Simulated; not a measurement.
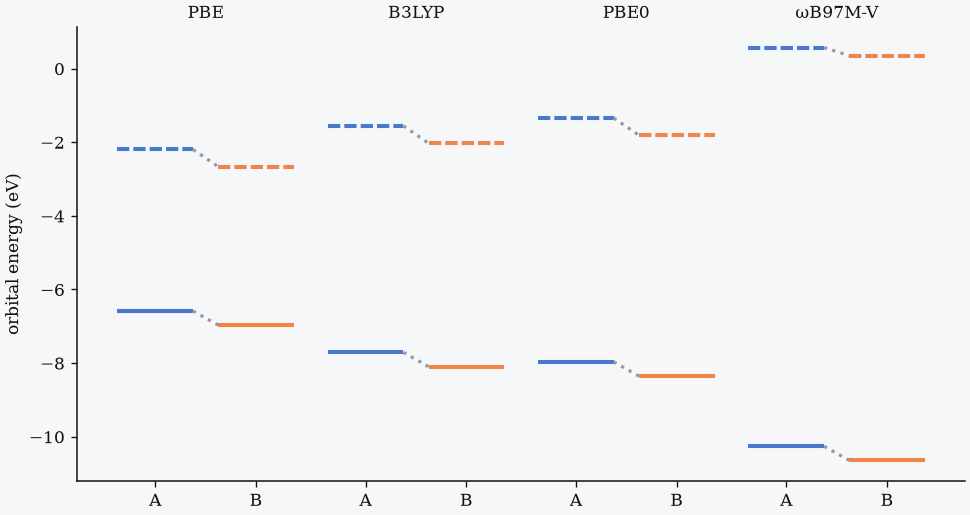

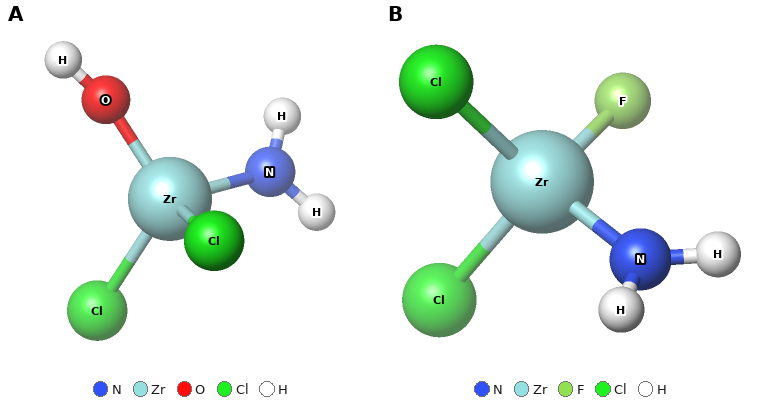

One change: A, ZrNH₃OCl₂ (SMILES [NH2][Zr]([OH])([Cl])[Cl]), becomes B, ZrNH₂Cl₂F (SMILES [NH2][Zr]([F])([Cl])[Cl]). OH on Zr is replaced by F. HOMO (solid) and LUMO (dashed) computed in def2-TZVPP at PBE0-D4/def2-TZVP geometries, both minima by their frequencies, gas phase. Empty levels above zero depend strongly on the basis.

What does the change do to HOMO and LUMO?

PBE: the HOMO falls by 0.38 eV, the LUMO falls by 0.47 eV, and the separation goes from 4.39 to 4.30 eV. B3LYP: the HOMO falls by 0.39 eV, the LUMO falls by 0.47 eV, and the separation goes from 6.15 to 6.07 eV. PBE0: the HOMO falls by 0.39 eV, the LUMO falls by 0.47 eV, and the separation goes from 6.63 to 6.55 eV. ωB97M-V: the HOMO falls by 0.38 eV, the LUMO falls by 0.22 eV, and the separation goes from 10.83 to 11.00 eV.

Do the functionals agree on the effect?

They agree on the direction for both levels; the HOMO shift lies between −0.39 and −0.38 eV and the LUMO shift between −0.47 and −0.22 eV, while the separations themselves differ by up to 6.7 eV between functionals.

Caveats: core potentials past krypton.
